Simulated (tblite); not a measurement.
## C₃H₃N₂ (charge −1): geometry relaxation

The run: geometry relaxation of C₃H₃N₂, charge −1, SMILES c1c[n-]cn1. Method and program: GFN2-xTB geometry optimisation, gas phase (tblite 0.8.0).

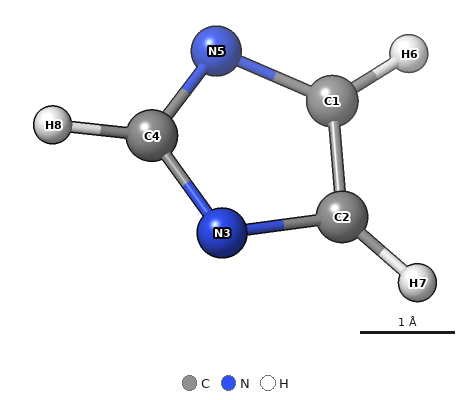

Fig. 1: The starting structure (ball-and-stick view, seen at a tilt; atoms are numbered from 1 in the order of the input). Bond lengths as drawn: C–C 1.39 Å, C–H 1.07 to 1.11 Å and C–N 1.33 to 1.40 Å.

## Input file
```
{"job": {"kind": "relax", "xc": "GFN2-xTB", "basis": "xTB"}, "charge": -1, "multiplicity": 1}
C     -0.788300    -0.937200     0.071200
C     -0.900000     0.419800    -0.231100
N      0.418000     0.865300    -0.126900
C      1.189900    -0.171500     0.170900
N      0.490300    -1.289800     0.334000
H     -1.626000    -1.659100     0.106800
H     -1.728100     1.063500    -0.462700
H      2.282700    -0.084800     0.321600
```

The first line tells a small driver script what to run in tblite; the rest is the geometry in Å.

Launched with:
```bash
OMP_NUM_THREADS=1 python <driver script> task.json out
```

## The program's output
```
step      E/eV     max force
  0    -380.30225    3.303
  1    -380.45575    1.091
  2    -380.50160    0.774
  3    -380.52867    0.301
  4    -380.53201    0.104
  5    -380.53226    0.032
  6    -380.53230    0.020
  7    -380.53234    0.014
  8    -380.53236    0.012
  9    -380.53237    0.011
 10    -380.53238    0.008
```

## Trajectory as extended XYZ (Å, eV, eV/Å), 11 frames, from step=0 to step=10
```
8
Properties=species:S:1:pos:R:3:forces:R:3 step=0 energy=-380.30225
C    -0.7883   -0.9372    0.0712   -1.1290   0.3200  -0.1680
C    -0.9000    0.4198   -0.2311    2.8440  -1.4670   0.8170
N     0.4180    0.8653   -0.1269   -0.5010   1.9660  -0.7020
C     1.1899   -0.1715    0.1709   -0.9920   0.3500   0.1070
N     0.4903   -1.2898    0.3340   -0.0390  -1.2590   0.0380
H    -1.6260   -1.6591    0.1068    0.5810   0.1730   0.0470
H    -1.7281    1.0635   -0.4627    0.0510   0.0050  -0.0160
H     2.2827   -0.0848    0.3216   -0.8150  -0.0880  -0.1230
8
Properties=species:S:1:pos:R:3:forces:R:3 step=1 energy=-380.45575
C    -0.8044   -0.9326    0.0688    0.2000  -0.7580   0.2300
C    -0.8594    0.3989   -0.2195    0.1360   0.7050  -0.0250
N     0.4109    0.8934   -0.1369    0.4390   0.4360  -0.1880
C     1.1758   -0.1666    0.1724   -0.7670   0.1520   0.0980
N     0.4898   -1.3078    0.3346   -0.1970   0.1630  -0.2270
H    -1.6177   -1.6566    0.1074    0.1610   0.0500   0.0150
H    -1.7273    1.0636   -0.4629    0.8350  -0.6680   0.2160
H     2.2711   -0.0861    0.3199   -0.8070  -0.0790  -0.1180
8
Properties=species:S:1:pos:R:3:forces:R:3 step=2 energy=-380.50160
C    -0.8050   -0.9430    0.0717    0.3630   0.2720   0.0180
C    -0.8482    0.4048   -0.2172   -0.0910   0.0730   0.0370
N     0.4159    0.9062   -0.1420    0.2160  -0.0020  -0.0540
C     1.1611   -0.1632    0.1742   -0.1910   0.1400   0.0780
N     0.4867   -1.3093    0.3313   -0.0950   0.2070  -0.1530
H    -1.6135   -1.6553    0.1078   -0.0870  -0.1380   0.0210
H    -1.7146    1.0536   -0.4597    0.6000  -0.4660   0.1500
H     2.2564   -0.0876    0.3177   -0.7150  -0.0850  -0.0970
8
Properties=species:S:1:pos:R:3:forces:R:3 step=3 energy=-380.52867
C    -0.7993   -0.9409    0.0731   -0.1130   0.1950  -0.0550
C    -0.8396    0.4063   -0.2137   -0.0550   0.0110   0.0050
N     0.4221    0.9160   -0.1470   -0.0590  -0.2240   0.0480
C     1.1480   -0.1577    0.1770    0.1720   0.0410   0.0210
N     0.4830   -1.3078    0.3264    0.1660   0.1640  -0.0220
H    -1.6123   -1.6575    0.1086    0.0180   0.0110   0.0050
H    -1.6950    1.0383   -0.4548    0.1640  -0.1380   0.0330
H     2.2317   -0.0904    0.3143   -0.2930  -0.0590  -0.0340
8
Properties=species:S:1:pos:R:3:forces:R:3 step=4 energy=-380.53201
C    -0.8008   -0.9387    0.0727    0.0360   0.0960  -0.0190
C    -0.8383    0.4072   -0.2130   -0.0060  -0.0920   0.0220
N     0.4222    0.9147   -0.1472   -0.0350  -0.0560   0.0330
C     1.1480   -0.1561    0.1778    0.0130  -0.0140  -0.0140
N     0.4852   -1.3052    0.3252    0.0040   0.0760  -0.0080
H    -1.6114   -1.6573    0.1088    0.0060   0.0130   0.0030
H    -1.6891    1.0335   -0.4535   -0.0030   0.0030  -0.0160
H     2.2229   -0.0918    0.3131   -0.0150  -0.0270  -0.0010
8
Properties=species:S:1:pos:R:3:forces:R:3 step=5 energy=-380.53226
C    -0.8004   -0.9375    0.0724   -0.0030  -0.0080  -0.0010
C    -0.8386    0.4062   -0.2128   -0.0170  -0.0030   0.0030
N     0.4217    0.9136   -0.1467   -0.0200   0.0060   0.0170
C     1.1482   -0.1564    0.1776    0.0150   0.0160  -0.0130
N     0.4853   -1.3038    0.3250   -0.0010  -0.0080   0.0040
H    -1.6112   -1.6570    0.1088    0.0220   0.0230   0.0030
H    -1.6889    1.0334   -0.4537    0.0030  -0.0030  -0.0130
H     2.2225   -0.0922    0.3131    0.0020  -0.0220   0.0010
8
Properties=species:S:1:pos:R:3:forces:R:3 step=6 energy=-380.53230
C    -0.8004   -0.9375    0.0724    0.0050  -0.0100   0.0020
C    -0.8389    0.4060   -0.2128   -0.0060   0.0040   0.0040
N     0.4213    0.9135   -0.1463   -0.0110   0.0130   0.0110
C     1.1485   -0.1562    0.1774   -0.0100   0.0040  -0.0090
N     0.4854   -1.3038    0.3251    0.0040  -0.0010   0.0000
H    -1.6109   -1.6566    0.1088    0.0110   0.0120   0.0030
H    -1.6890    1.0334   -0.4539    0.0010  -0.0040  -0.0120
H     2.2226   -0.0926    0.3131    0.0060  -0.0180   0.0000
8
Properties=species:S:1:pos:R:3:forces:R:3 step=7 energy=-380.53234
C    -0.8002   -0.9375    0.0723    0.0090  -0.0050   0.0020
C    -0.8393    0.4058   -0.2126    0.0020   0.0080   0.0060
N     0.4207    0.9137   -0.1457    0.0010   0.0130   0.0060
C     1.1485   -0.1560    0.1770   -0.0110   0.0020   0.0000
N     0.4855   -1.3037    0.3251    0.0050   0.0010  -0.0050
H    -1.6104   -1.6561    0.1090   -0.0030  -0.0030   0.0040
H    -1.6890    1.0333   -0.4544   -0.0040  -0.0030  -0.0110
H     2.2228   -0.0933    0.3131    0.0010  -0.0120  -0.0020
8
Properties=species:S:1:pos:R:3:forces:R:3 step=8 energy=-380.53236
C    -0.7999   -0.9376    0.0723    0.0030   0.0000   0.0010
C    -0.8395    0.4058   -0.2123    0.0040   0.0070   0.0060
N     0.4204    0.9140   -0.1453    0.0060   0.0070   0.0030
C     1.1484   -0.1558    0.1768   -0.0050   0.0010   0.0050
N     0.4856   -1.3036    0.3250    0.0060   0.0030  -0.0070
H    -1.6101   -1.6558    0.1091   -0.0070  -0.0090   0.0040
H    -1.6890    1.0331   -0.4549   -0.0070  -0.0020  -0.0090
H     2.2227   -0.0940    0.3131    0.0000  -0.0070  -0.0030
8
Properties=species:S:1:pos:R:3:forces:R:3 step=9 energy=-380.53237
C    -0.7997   -0.9376    0.0724   -0.0020   0.0040  -0.0010
C    -0.8395    0.4060   -0.2120    0.0030   0.0040   0.0050
N     0.4203    0.9145   -0.1449    0.0070   0.0010   0.0020
C     1.1482   -0.1555    0.1767    0.0030   0.0010   0.0070
N     0.4859   -1.3035    0.3248    0.0020   0.0030  -0.0070
H    -1.6100   -1.6558    0.1093   -0.0060  -0.0090   0.0030
H    -1.6891    1.0329   -0.4554   -0.0060  -0.0030  -0.0070
H     2.2226   -0.0947    0.3130    0.0010  -0.0020  -0.0030
8
Properties=species:S:1:pos:R:3:forces:R:3 step=10 energy=-380.53238
C    -0.7996   -0.9376    0.0724   -0.0060   0.0050  -0.0020
C    -0.8395    0.4062   -0.2117    0.0010   0.0020   0.0030
N     0.4203    0.9148   -0.1446    0.0040  -0.0030   0.0020
C     1.1482   -0.1553    0.1768    0.0050   0.0010   0.0060
N     0.4860   -1.3034    0.3245   -0.0030   0.0020  -0.0050
H    -1.6101   -1.6559    0.1095   -0.0020  -0.0050   0.0020
H    -1.6893    1.0327   -0.4560   -0.0030  -0.0040  -0.0040
H     2.2226   -0.0952    0.3128    0.0020   0.0020  -0.0030
```

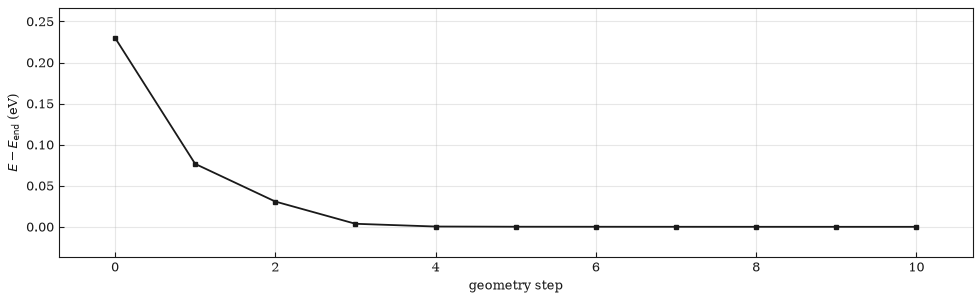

Fig. 2: Progress of the relaxation, step by step (steps are counted from 0).

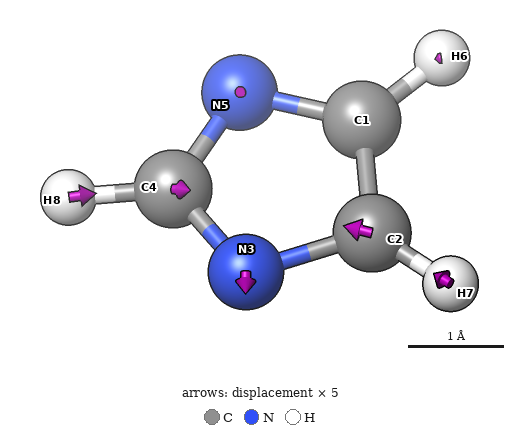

Fig. 3: The starting structure with the displacements as pink arrows, magnified 5 times (ball-and-stick view, seen at a tilt). The two geometries are laid on each other by the best rigid fit. C2 moves most after the best rigid fit: 0.065 Å. By element the largest moves are C 0.065 Å, H 0.062 Å, N 0.053 Å. Distances before and after: C2–N3 1.395 → 1.360 Å, C1–H6 1.106 → 1.084 Å, C1–C2 1.395 → 1.374 Å, C2–H7 1.074 → 1.084 Å. Among the angles that change: C1–C2–N3 102.6° → 109.2°, C2–N3–C4 108.5° → 102.6°, C1–C2–H7 133.8° → 129.4°. After 10 geometry steps the energy has fallen by 0.230 eV. The largest force component goes from 2.8 to 0.006 eV/Å. (Atoms are counted from 1 in the order of the input.)

## Key numbers

```csv
quantity,value
outcome,converged
total energy,−380.5324 eV
hardware,"1 CPU thread, shared host"
peak memory,0.41 GiB
```

The GFN2-xTB geometry optimisation behind this (8 atoms in its input) needed 0.04 s of wall time on one thread of Arm Neoverse V1. The machine was shared with other jobs.
